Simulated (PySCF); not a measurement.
# C3H6F2O: core binding energies at several levels of theory, part 2 of 4

PySCF 2.14.0. Atoms count from 0. Earlier steps stand in the parts before.

### Step 5. Core holes by ΔSCF: PBE0, X2C

The job: settings as JSON, then the geometry in Å.

```
{"job": {"kind": "xps", "xc": "PBE0"}, "charge": 0, "multiplicity": 1}
C      1.737287    -0.668028     0.238313
O      0.753580     0.322014     0.069446
C     -0.496498    -0.150840    -0.179892
F     -0.579551    -0.667692    -1.456627
C     -1.488230     0.985172    -0.092904
F     -1.596891     1.410584     1.198729
H      1.482065    -1.346549     1.073149
H      1.871048    -1.265298    -0.678626
H      2.679588    -0.156896     0.472654
H     -0.768178    -0.972638     0.514577
H     -2.467840     0.633358    -0.454565
H     -1.135629     1.811139    -0.732081
```

With the program's defaults for keys left out, this is: delta-SCF UKS PBE0, pcX-2 on the ionised atom, pcseg-1 elsewhere, spin-free X2C.

What it wrote:

```text
ground state, core basis on atom 0 (C), 145 functions
  cycle   1  E = -392.52450622  |g| = 7.00e-01
  cycle   2  E = -392.44105247  |g| = 9.97e-01
  cycle   3  E = -392.60952969  |g| = 5.13e-02
  cycle   4  E = -392.60990243  |g| = 2.53e-02
  cycle   5  E = -392.61000030  |g| = 8.77e-03
  cycle   6  E = -392.61001200  |g| = 1.66e-03
  cycle   7  E = -392.61001370  |g| = 3.19e-04
  E(ground) = -392.60961300 Eh
hole in C 1s of atom 0
  cycle   1  E = -381.33472004  |g| = 1.50e+00
  cycle   2  E = -380.78980353  |g| = 1.73e+00
  cycle   3  E = -381.83571824  |g| = 3.01e-01
  cycle   4  E = -381.86969528  |g| = 8.58e-02
  cycle   5  E = -381.87278306  |g| = 2.61e-02
  cycle   6  E = -381.87306068  |g| = 1.13e-02
  cycle   7  E = -381.87310747  |g| = 2.58e-03
  cycle   8  E = -381.87311437  |g| = 1.21e-03
  cycle   9  E = -381.87311557  |g| = 8.34e-04
  cycle  10  E = -381.87311606  |g| = 1.69e-04
  E(ion) = -381.87269494 Eh   <S^2> = 0.7648   hole on atom = 1.000   binding energy = 292.166 eV
ground state, core basis on atom 1 (O), 145 functions
  cycle   1  E = -392.63860457  |g| = 9.07e-02
  cycle   2  E = -392.63850819  |g| = 3.51e-02
  cycle   3  E = -392.63846949  |g| = 3.86e-02
  cycle   4  E = -392.63871259  |g| = 2.57e-03
  cycle   5  E = -392.63871367  |g| = 4.20e-04
  E(ground) = -392.63837240 Eh
hole in O 1s of atom 1
  cycle   1  E = -372.03345943  |g| = 2.24e+00
  cycle   2  E = -371.70083870  |g| = 2.13e+00
  cycle   3  E = -372.79989135  |g| = 3.79e-01
  cycle   4  E = -372.82823370  |g| = 2.17e-01
  cycle   5  E = -372.84300925  |g| = 3.63e-02
  cycle   6  E = -372.84341895  |g| = 6.06e-03
  cycle   7  E = -372.84343541  |g| = 1.72e-03
  cycle   8  E = -372.84343779  |g| = 5.19e-04
  cycle   9  E = -372.84343773  |g| = 3.20e-04
  E(ion) = -372.84314092 Eh   <S^2> = 0.7583   hole on atom = 1.000   binding energy = 538.656 eV
ground state, core basis on atom 2 (C), 145 functions
  cycle   1  E = -392.61571277  |g| = 7.86e-02
  cycle   2  E = -392.61518014  |g| = 7.73e-02
  cycle   3  E = -392.61616039  |g| = 2.05e-02
  cycle   4  E = -392.61623093  |g| = 4.84e-03
  cycle   5  E = -392.61623562  |g| = 6.55e-04
  cycle   6  E = -392.61623497  |g| = 1.54e-04
  E(ground) = -392.61625936 Eh
hole in C 1s of atom 2
  cycle   1  E = -381.26297583  |g| = 1.51e+00
  cycle   2  E = -380.45033456  |g| = 2.01e+00
  cycle   3  E = -381.74541279  |g| = 3.91e-01
  cycle   4  E = -381.78691959  |g| = 1.96e-01
  cycle   5  E = -381.80011874  |g| = 4.56e-02
  cycle   6  E = -381.80075649  |g| = 2.12e-02
  cycle   7  E = -381.80091447  |g| = 4.07e-03
  cycle   8  E = -381.80092510  |g| = 1.90e-03
  cycle   9  E = -381.80092848  |g| = 8.10e-04
  cycle  10  E = -381.80092900  |g| = 4.11e-04
  E(ion) = -381.80092039 Eh   <S^2> = 0.7655   hole on atom = 1.000   binding energy = 294.300 eV
ground state, core basis on atom 3 (F), 145 functions
  cycle   1  E = -392.65926217  |g| = 1.11e-01
  cycle   2  E = -392.65905084  |g| = 5.33e-02
  cycle   3  E = -392.65913251  |g| = 4.87e-02
  cycle   4  E = -392.65947089  |g| = 2.92e-03
  cycle   5  E = -392.65947243  |g| = 6.44e-04
  cycle   6  E = -392.65947278  |g| = 1.47e-04
  E(ground) = -392.65931379 Eh
hole in F 1s of atom 3
  cycle   1  E = -366.33427855  |g| = 2.60e+00
  cycle   2  E = -366.30723660  |g| = 2.10e+00
  cycle   3  E = -367.15329956  |g| = 4.90e-01
  cycle   4  E = -367.18276352  |g| = 3.79e-01
  cycle   5  E = -367.23558969  |g| = 2.91e-02
  cycle   6  E = -367.23583774  |g| = 1.40e-02
  cycle   7  E = -367.23591282  |g| = 2.70e-03
  cycle   8  E = -367.23591571  |g| = 1.14e-03
  cycle   9  E = -367.23591585  |g| = 2.68e-04
  E(ion) = -367.23594418 Eh   <S^2> = 0.7558   hole on atom = 1.000   binding energy = 691.805 eV
ground state, core basis on atom 4 (C), 145 functions
  cycle   1  E = -392.61329969  |g| = 8.20e-02
  cycle   2  E = -392.61272941  |g| = 8.44e-02
  cycle   3  E = -392.61380744  |g| = 1.87e-02
  cycle   4  E = -392.61386067  |g| = 4.31e-03
  cycle   5  E = -392.61386408  |g| = 5.55e-04
  cycle   6  E = -392.61386504  |g| = 1.46e-04
  E(ground) = -392.61373033 Eh
hole in C 1s of atom 4
  cycle   1  E = -381.31124100  |g| = 1.51e+00
  cycle   2  E = -379.96096645  |g| = 2.10e+00
  cycle   3  E = -381.71879748  |g| = 5.51e-01
  cycle   4  E = -381.81905023  |g| = 2.75e-01
  cycle   5  E = -381.84418433  |g| = 7.46e-02
  cycle   6  E = -381.84606530  |g| = 2.48e-02
  cycle   7  E = -381.84631633  |g| = 7.71e-03
  cycle   8  E = -381.84634658  |g| = 4.68e-03
  cycle   9  E = -381.84636039  |g| = 1.53e-03
  cycle  10  E = -381.84636242  |g| = 6.83e-04
  cycle  11  E = -381.84636351  |g| = 2.60e-04
  E(ion) = -381.84618993 Eh   <S^2> = 0.7645   hole on atom = 1.000   binding energy = 293.000 eV
ground state, core basis on atom 5 (F), 145 functions
  cycle   1  E = -392.66043886  |g| = 1.11e-01
  cycle   2  E = -392.66025357  |g| = 5.12e-02
  cycle   3  E = -392.66032788  |g| = 4.69e-02
  cycle   4  E = -392.66063892  |g| = 1.39e-03
  cycle   5  E = -392.66064054  |g| = 4.69e-04
  E(ground) = -392.66039145 Eh
hole in F 1s of atom 5
  cycle   1  E = -366.33927044  |g| = 2.59e+00
  cycle   2  E = -366.43227193  |g| = 2.01e+00
  cycle   3  E = -367.20761772  |g| = 2.87e-01
  cycle   4  E = -367.21876450  |g| = 1.81e-01
  cycle   5  E = -367.22933317  |g| = 2.61e-02
  cycle   6  E = -367.22952683  |g| = 1.04e-02
  cycle   7  E = -367.22956946  |g| = 2.51e-03
  cycle   8  E = -367.22957165  |g| = 1.03e-03
  cycle   9  E = -367.22957177  |g| = 2.12e-04
  E(ion) = -367.22938554 Eh   <S^2> = 0.7553   hole on atom = 1.000   binding energy = 692.013 eV
```

It took 39 s on 1 thread of Arm Neoverse V2, shared host; peak memory 0.55 GiB.

The holes in one table. −ε is the ground-state orbital energy:

| hole | stands for | environment | ΔSCF (eV) | −ε (eV) | ⟨S²⟩ |
| --- | --- | --- | --- | --- | --- |
| C1s on C0 | C0 | methyl carbon bonded to O | 292.17 | 279.8 | 0.765 |
| O1s on O1 | O1 | ether oxygen | 538.66 | 523.9 | 0.758 |
| C1s on C2 | C2 | sp3 CH bonded to F and O | 294.30 | 282.0 | 0.765 |
| F1s on F3 | F3 | fluorine on an sp3 carbon | 691.81 | 674.6 | 0.756 |
| C1s on C4 | C4 | sp3 CH2 bonded to F | 293.00 | 280.6 | 0.765 |
| F1s on F5 | F5 | fluorine on an sp3 carbon | 692.01 | 674.5 | 0.755 |

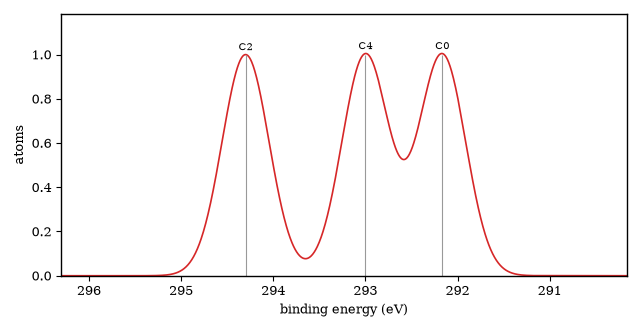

The C1s photoelectron lines, weighted by the number of atoms. Lines are broadened to a width of 0.60 eV (Gaussian).

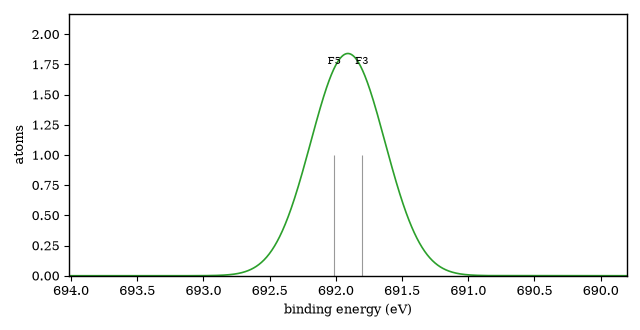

The F1s photoelectron lines, weighted by the number of atoms. Lines are broadened to a width of 0.60 eV (Gaussian).

### Step 6. Core-electron binding energies: PBE, X2C

The job, as its differences from that of step 5:

```diff
@@ -1,2 +1,2 @@
-{"job": {"kind": "xps", "xc": "PBE0"}, "charge": 0, "multiplicity": 1}
+{"job": {"kind": "xps", "xc": "PBE"}, "charge": 0, "multiplicity": 1}
 C      1.737287    -0.668028     0.238313
```

Level: delta-SCF UKS PBE, pcX-2 on the ionised atom, pcseg-1 elsewhere, spin-free X2C.

What it wrote:

```text
ground state, core basis on atom 0 (C), 145 functions
  cycle   1  E = -392.50607244  |g| = 7.28e-01
  cycle   2  E = -392.26491703  |g| = 1.38e+00
  cycle   3  E = -392.59759487  |g| = 1.33e-01
  cycle   4  E = -392.60032371  |g| = 7.05e-02
  cycle   5  E = -392.60109737  |g| = 1.93e-02
  cycle   6  E = -392.60116321  |g| = 5.62e-03
  cycle   7  E = -392.60116864  |g| = 6.89e-04
  cycle   8  E = -392.60117117  |g| = 3.17e-04
  E(ground) = -392.60068544 Eh
hole in C 1s of atom 0
  cycle   1  E = -381.34016086  |g| = 1.51e+00
  cycle   2  E = -378.19532355  |g| = 2.72e+00
  cycle   3  E = -381.49605619  |g| = 9.94e-01
  cycle   4  E = -381.80787922  |g| = 4.37e-01
  cycle   5  E = -381.86512926  |g| = 2.06e-01
  cycle   6  E = -381.87854627  |g| = 8.08e-02
  cycle   7  E = -381.88074943  |g| = 2.28e-02
  cycle   8  E = -381.88092625  |g| = 4.22e-03
  cycle   9  E = -381.88093486  |g| = 9.81e-04
  cycle  10  E = -381.88093400  |g| = 5.78e-04
  cycle  11  E = -381.88093532  |g| = 2.06e-04
  E(ion) = -381.88043322 Eh   <S^2> = 0.7620   hole on atom = 1.000   binding energy = 291.713 eV
ground state, core basis on atom 1 (O), 145 functions
  cycle   1  E = -392.62868585  |g| = 1.13e-01
  cycle   2  E = -392.62825002  |g| = 5.88e-02
  cycle   3  E = -392.62779932  |g| = 7.88e-02
  cycle   4  E = -392.62882613  |g| = 5.78e-03
  cycle   5  E = -392.62883118  |g| = 1.09e-03
  cycle   6  E = -392.62883025  |g| = 3.21e-04
  E(ground) = -392.62843297 Eh
hole in O 1s of atom 1
  cycle   1  E = -372.03311012  |g| = 2.25e+00
  cycle   2  E = -370.99092555  |g| = 2.62e+00
  cycle   3  E = -372.71497336  |g| = 6.19e-01
  cycle   4  E = -372.75816344  |g| = 5.12e-01
  cycle   5  E = -372.84193285  |g| = 9.13e-02
  cycle   6  E = -372.84458813  |g| = 2.22e-02
  cycle   7  E = -372.84478627  |g| = 6.05e-03
  cycle   8  E = -372.84479914  |g| = 2.07e-03
  cycle   9  E = -372.84480060  |g| = 4.97e-04
  E(ion) = -372.84447935 Eh   <S^2> = 0.7567   hole on atom = 1.000   binding energy = 538.349 eV
ground state, core basis on atom 2 (C), 145 functions
  cycle   1  E = -392.60567283  |g| = 9.13e-02
  cycle   2  E = -392.60415906  |g| = 1.08e-01
  cycle   3  E = -392.60601391  |g| = 3.69e-02
  cycle   4  E = -392.60623118  |g| = 1.17e-02
  cycle   5  E = -392.60625731  |g| = 1.76e-03
  cycle   6  E = -392.60625696  |g| = 4.48e-04
  E(ground) = -392.60631396 Eh
hole in C 1s of atom 2
  cycle   1  E = -381.27316153  |g| = 1.52e+00
  cycle   2  E = -378.49314223  |g| = 2.96e+00
  cycle   3  E = -381.61824481  |g| = 7.04e-01
  cycle   4  E = -381.65075293  |g| = 6.75e-01
  cycle   5  E = -381.80633598  |g| = 1.46e-01
  cycle   6  E = -381.81239030  |g| = 7.43e-02
  cycle   7  E = -381.81420467  |g| = 1.75e-02
  cycle   8  E = -381.81431591  |g| = 5.06e-03
  cycle   9  E = -381.81432847  |g| = 8.65e-04
  cycle  10  E = -381.81432863  |g| = 4.24e-04
  E(ion) = -381.81434198 Eh   <S^2> = 0.7624   hole on atom = 1.000   binding energy = 293.665 eV
ground state, core basis on atom 3 (F), 145 functions
  cycle   1  E = -392.64977892  |g| = 1.40e-01
  cycle   2  E = -392.64891087  |g| = 8.81e-02
  cycle   3  E = -392.64881614  |g| = 9.28e-02
  cycle   4  E = -392.65006472  |g| = 8.11e-03
  cycle   5  E = -392.65007773  |g| = 1.30e-03
  cycle   6  E = -392.65007795  |g| = 4.14e-04
  E(ground) = -392.64988078 Eh
hole in F 1s of atom 3
  cycle   1  E = -366.33282796  |g| = 2.62e+00
  cycle   2  E = -365.58028858  |g| = 2.61e+00
  cycle   3  E = -366.90446990  |g| = 9.25e-01
  cycle   4  E = -367.08545415  |g| = 6.47e-01
  cycle   5  E = -367.23501107  |g| = 9.05e-02
  cycle   6  E = -367.23690041  |g| = 6.16e-02
  cycle   7  E = -367.23837837  |g| = 1.22e-02
  cycle   8  E = -367.23842311  |g| = 4.03e-03
  cycle   9  E = -367.23842898  |g| = 5.88e-04
  cycle  10  E = -367.23842925  |g| = 1.60e-04
  E(ion) = -367.23849658 Eh   <S^2> = 0.7547   hole on atom = 1.000   binding energy = 691.479 eV
ground state, core basis on atom 4 (C), 145 functions
  cycle   1  E = -392.60401601  |g| = 8.75e-02
  cycle   2  E = -392.60283780  |g| = 9.93e-02
  cycle   3  E = -392.60422696  |g| = 3.74e-02
  cycle   4  E = -392.60444822  |g| = 7.81e-03
  cycle   5  E = -392.60445791  |g| = 1.30e-03
  cycle   6  E = -392.60445957  |g| = 3.81e-04
  E(ground) = -392.60433161 Eh
hole in C 1s of atom 4
  cycle   1  E = -381.31889937  |g| = 1.52e+00
  cycle   2  E = -377.97204955  |g| = 2.78e+00
  cycle   3  E = -381.45483372  |g| = 1.01e+00
  cycle   4  E = -381.76720172  |g| = 4.91e-01
  cycle   5  E = -381.84840369  |g| = 1.49e-01
  cycle   6  E = -381.85391288  |g| = 7.63e-02
  cycle   7  E = -381.85609717  |g| = 1.88e-02
  cycle   8  E = -381.85622182  |g| = 6.17e-03
  cycle   9  E = -381.85623547  |g| = 2.36e-03
  cycle  10  E = -381.85623712  |g| = 8.05e-04
  cycle  11  E = -381.85623701  |g| = 2.25e-04
  E(ion) = -381.85605362 Eh   <S^2> = 0.7615   hole on atom = 1.000   binding energy = 292.476 eV
ground state, core basis on atom 5 (F), 145 functions
  cycle   1  E = -392.65107750  |g| = 1.39e-01
  cycle   2  E = -392.65027953  |g| = 8.50e-02
  cycle   3  E = -392.65019130  |g| = 8.96e-02
  cycle   4  E = -392.65136350  |g| = 3.38e-03
  cycle   5  E = -392.65136475  |g| = 1.45e-03
  cycle   6  E = -392.65136397  |g| = 3.64e-04
  E(ground) = -392.65106955 Eh
hole in F 1s of atom 5
  cycle   1  E = -366.33685847  |g| = 2.61e+00
  cycle   2  E = -364.44052586  |g| = 2.79e+00
  cycle   3  E = -366.50208508  |g| = 1.25e+00
  cycle   4  E = -367.17369697  |g| = 4.23e-01
  cycle   5  E = -367.20730720  |g| = 2.47e-01
  cycle   6  E = -367.22674952  |g| = 9.70e-02
  cycle   7  E = -367.22990657  |g| = 2.91e-02
  cycle   8  E = -367.23017894  |g| = 4.36e-03
  cycle   9  E = -367.23018576  |g| = 1.29e-03
  cycle  10  E = -367.23018725  |g| = 2.63e-04
  E(ion) = -367.22998227 Eh   <S^2> = 0.7543   hole on atom = 1.000   binding energy = 691.743 eV
```

Run time: 21 s. Hardware: 1 thread of Arm Neoverse V2, shared host; peak memory 0.55 GiB.

The holes in one table. −ε is the ground-state orbital energy:

| hole | stands for | environment | ΔSCF (eV) | −ε (eV) | ⟨S²⟩ |
| --- | --- | --- | --- | --- | --- |
| C1s on C0 | C0 | methyl carbon bonded to O | 291.71 | 270.5 | 0.762 |
| O1s on O1 | O1 | ether oxygen | 538.35 | 511.4 | 0.757 |
| C1s on C2 | C2 | sp3 CH bonded to F and O | 293.66 | 272.5 | 0.762 |
| F1s on F3 | F3 | fluorine on an sp3 carbon | 691.48 | 660.5 | 0.755 |
| C1s on C4 | C4 | sp3 CH2 bonded to F | 292.48 | 271.2 | 0.762 |
| F1s on F5 | F5 | fluorine on an sp3 carbon | 691.74 | 660.4 | 0.754 |

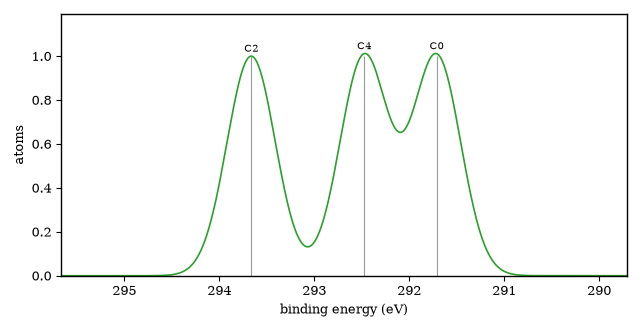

The C1s photoelectron lines, weighted by the number of atoms. Lines are broadened to a width of 0.60 eV (Gaussian).

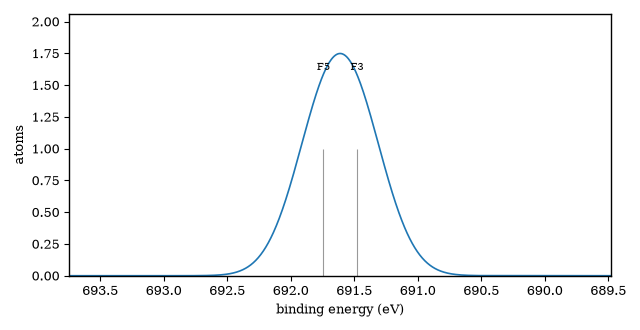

The F1s photoelectron lines, weighted by the number of atoms. Lines are broadened to a width of 0.60 eV (Gaussian).

### Step 7. X-ray photoelectron lines: HF, X2C

The job, as its differences from that of step 6:

```diff
@@ -1,2 +1,2 @@
-{"job": {"kind": "xps", "xc": "PBE"}, "charge": 0, "multiplicity": 1}
+{"job": {"kind": "xps", "xc": "HF"}, "charge": 0, "multiplicity": 1}
 C      1.737287    -0.668028     0.238313
```

Level: delta-SCF UKS HF, pcX-2 on the ionised atom, pcseg-1 elsewhere, spin-free X2C.

What it wrote:

```text
ground state, core basis on atom 0 (C), 145 functions
  cycle   1  E = -390.84228269  |g| = 8.15e-01
  cycle   2  E = -390.95446541  |g| = 4.58e-01
  cycle   3  E = -390.99132820  |g| = 6.76e-02
  cycle   4  E = -390.99259675  |g| = 1.84e-02
  cycle   5  E = -390.99269974  |g| = 3.52e-03
  cycle   6  E = -390.99270651  |g| = 1.09e-03
  cycle   7  E = -390.99270711  |g| = 3.99e-04
  E(ground) = -390.99270711 Eh
hole in C 1s of atom 0
  cycle   1  E = -379.69737176  |g| = 1.48e+00
  cycle   2  E = -380.05301064  |g| = 7.48e-01
  cycle   3  E = -380.22810684  |g| = 1.20e-01
  cycle   4  E = -380.23366903  |g| = 3.64e-02
  cycle   5  E = -380.23445666  |g| = 1.83e-02
  cycle   6  E = -380.23501942  |g| = 1.14e-02
  cycle   7  E = -380.23536066  |g| = 5.08e-03
  cycle   8  E = -380.23542631  |g| = 2.03e-03
  cycle   9  E = -380.23543439  |g| = 1.02e-03
  cycle  10  E = -380.23543622  |g| = 5.48e-04
  cycle  11  E = -380.23543690  |g| = 2.04e-04
  E(ion) = -380.23543690 Eh   <S^2> = 0.7950   hole on atom = 1.000   binding energy = 292.720 eV
ground state, core basis on atom 1 (O), 145 functions
  cycle   1  E = -391.02535384  |g| = 3.71e-02
  cycle   2  E = -391.02546739  |g| = 7.18e-03
  cycle   3  E = -391.02547516  |g| = 4.10e-03
  cycle   4  E = -391.02547791  |g| = 4.82e-04
  E(ground) = -391.02547791 Eh
hole in O 1s of atom 1
  cycle   1  E = -370.42372747  |g| = 2.20e+00
  cycle   2  E = -370.93458514  |g| = 1.17e+00
  cycle   3  E = -371.22653480  |g| = 1.16e-01
  cycle   4  E = -371.23034191  |g| = 2.74e-02
  cycle   5  E = -371.23072125  |g| = 1.44e-02
  cycle   6  E = -371.23090794  |g| = 6.02e-03
  cycle   7  E = -371.23095038  |g| = 2.01e-03
  cycle   8  E = -371.23095529  |g| = 5.81e-04
  cycle   9  E = -371.23095572  |g| = 1.78e-04
  E(ion) = -371.23095572 Eh   <S^2> = 0.7690   hole on atom = 1.000   binding energy = 538.636 eV
ground state, core basis on atom 2 (C), 145 functions
  cycle   1  E = -391.00161954  |g| = 4.93e-02
  cycle   2  E = -391.00191268  |g| = 2.41e-02
  cycle   3  E = -391.00201062  |g| = 4.72e-03
  cycle   4  E = -391.00201535  |g| = 6.59e-04
  cycle   5  E = -391.00201551  |g| = 3.21e-04
  E(ground) = -391.00201551 Eh
hole in C 1s of atom 2
  cycle   1  E = -379.61897722  |g| = 1.49e+00
  cycle   2  E = -379.92458973  |g| = 8.54e-01
  cycle   3  E = -380.14409117  |g| = 1.67e-01
  cycle   4  E = -380.15411958  |g| = 4.56e-02
  cycle   5  E = -380.15525375  |g| = 2.01e-02
  cycle   6  E = -380.15591500  |g| = 1.28e-02
  cycle   7  E = -380.15637481  |g| = 6.44e-03
  cycle   8  E = -380.15649685  |g| = 2.95e-03
  cycle   9  E = -380.15651674  |g| = 1.62e-03
  cycle  10  E = -380.15652191  |g| = 9.31e-04
  cycle  11  E = -380.15652404  |g| = 3.94e-04
  E(ion) = -380.15652404 Eh   <S^2> = 0.8023   hole on atom = 1.000   binding energy = 295.121 eV
ground state, core basis on atom 3 (F), 145 functions
  cycle   1  E = -391.04577223  |g| = 3.97e-02
  cycle   2  E = -391.04587180  |g| = 9.98e-03
  cycle   3  E = -391.04588448  |g| = 5.15e-03
  cycle   4  E = -391.04588841  |g| = 6.17e-04
  cycle   5  E = -391.04588859  |g| = 2.17e-04
  E(ground) = -391.04588859 Eh
hole in F 1s of atom 3
  cycle   1  E = -364.72519513  |g| = 2.56e+00
  cycle   2  E = -365.38759942  |g| = 1.18e+00
  cycle   3  E = -365.61410860  |g| = 9.23e-02
  cycle   4  E = -365.61626001  |g| = 3.05e-02
  cycle   5  E = -365.61662740  |g| = 1.29e-02
  cycle   6  E = -365.61673764  |g| = 3.75e-03
  cycle   7  E = -365.61674993  |g| = 1.19e-03
  cycle   8  E = -365.61675149  |g| = 5.27e-04
  cycle   9  E = -365.61675194  |g| = 2.17e-04
  E(ion) = -365.61675194 Eh   <S^2> = 0.7619   hole on atom = 1.000   binding energy = 691.962 eV
ground state, core basis on atom 4 (C), 145 functions
  cycle   1  E = -390.99775025  |g| = 6.03e-02
  cycle   2  E = -390.99814637  |g| = 3.31e-02
  cycle   3  E = -390.99831244  |g| = 4.18e-03
  cycle   4  E = -390.99831668  |g| = 7.79e-04
  cycle   5  E = -390.99831690  |g| = 3.62e-04
  E(ground) = -390.99831690 Eh
hole in C 1s of atom 4
  cycle   1  E = -379.67198818  |g| = 1.48e+00
  cycle   2  E = -380.01985383  |g| = 7.68e-01
  cycle   3  E = -380.19743025  |g| = 1.48e-01
  cycle   4  E = -380.20493327  |g| = 4.56e-02
  cycle   5  E = -380.20594014  |g| = 1.84e-02
  cycle   6  E = -380.20653874  |g| = 1.14e-02
  cycle   7  E = -380.20690917  |g| = 5.09e-03
  cycle   8  E = -380.20697910  |g| = 2.39e-03
  cycle   9  E = -380.20699126  |g| = 1.35e-03
  cycle  10  E = -380.20699491  |g| = 7.36e-04
  cycle  11  E = -380.20699613  |g| = 2.38e-04
  E(ion) = -380.20699613 Eh   <S^2> = 0.7961   hole on atom = 1.000   binding energy = 293.647 eV
ground state, core basis on atom 5 (F), 145 functions
  cycle   1  E = -391.04660601  |g| = 3.92e-02
  cycle   2  E = -391.04669963  |g| = 8.94e-03
  cycle   3  E = -391.04670991  |g| = 4.78e-03
  cycle   4  E = -391.04671317  |g| = 5.94e-04
  cycle   5  E = -391.04671336  |g| = 1.64e-04
  E(ground) = -391.04671336 Eh
hole in F 1s of atom 5
  cycle   1  E = -364.73165448  |g| = 2.56e+00
  cycle   2  E = -365.39663594  |g| = 1.16e+00
  cycle   3  E = -365.61339143  |g| = 8.42e-02
  cycle   4  E = -365.61522726  |g| = 1.94e-02
  cycle   5  E = -365.61544249  |g| = 9.72e-03
  cycle   6  E = -365.61550416  |g| = 3.49e-03
  cycle   7  E = -365.61551234  |g| = 1.18e-03
  cycle   8  E = -365.61551342  |g| = 4.19e-04
  E(ion) = -365.61551342 Eh   <S^2> = 0.7613   hole on atom = 1.000   binding energy = 692.018 eV
```

It took 22 s on 1 thread of Arm Neoverse V2, shared host; peak memory 0.55 GiB.

The holes in one table. −ε is the ground-state orbital energy:

| hole | stands for | environment | ΔSCF (eV) | −ε (eV) | ⟨S²⟩ |
| --- | --- | --- | --- | --- | --- |
| C1s on C0 | C0 | methyl carbon bonded to O | 292.72 | 307.4 | 0.795 |
| O1s on O1 | O1 | ether oxygen | 538.64 | 560.6 | 0.769 |
| C1s on C2 | C2 | sp3 CH bonded to F and O | 295.12 | 309.7 | 0.802 |
| F1s on F3 | F3 | fluorine on an sp3 carbon | 691.96 | 716.2 | 0.762 |
| C1s on C4 | C4 | sp3 CH2 bonded to F | 293.65 | 308.2 | 0.796 |
| F1s on F5 | F5 | fluorine on an sp3 carbon | 692.02 | 716.1 | 0.761 |

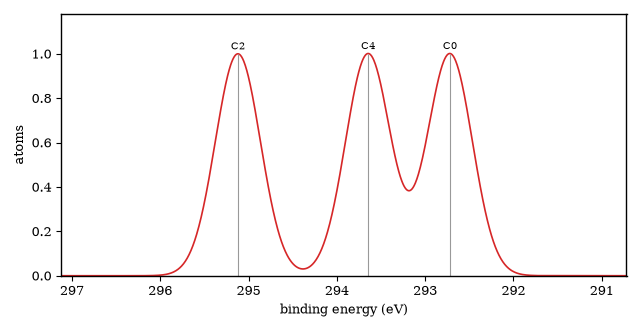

The C1s photoelectron lines, weighted by the number of atoms. Lines are broadened to a width of 0.60 eV (Gaussian).

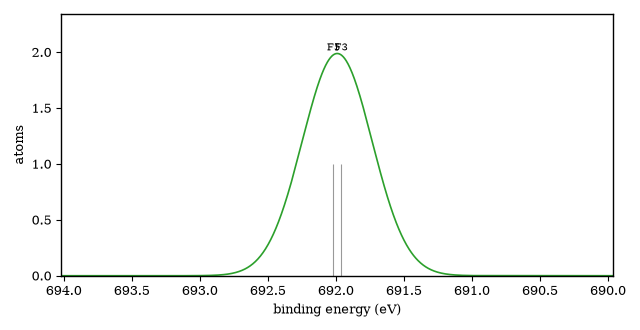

The F1s photoelectron lines, weighted by the number of atoms. Lines are broadened to a width of 0.60 eV (Gaussian).

(Part 2 of 4 ends here.)
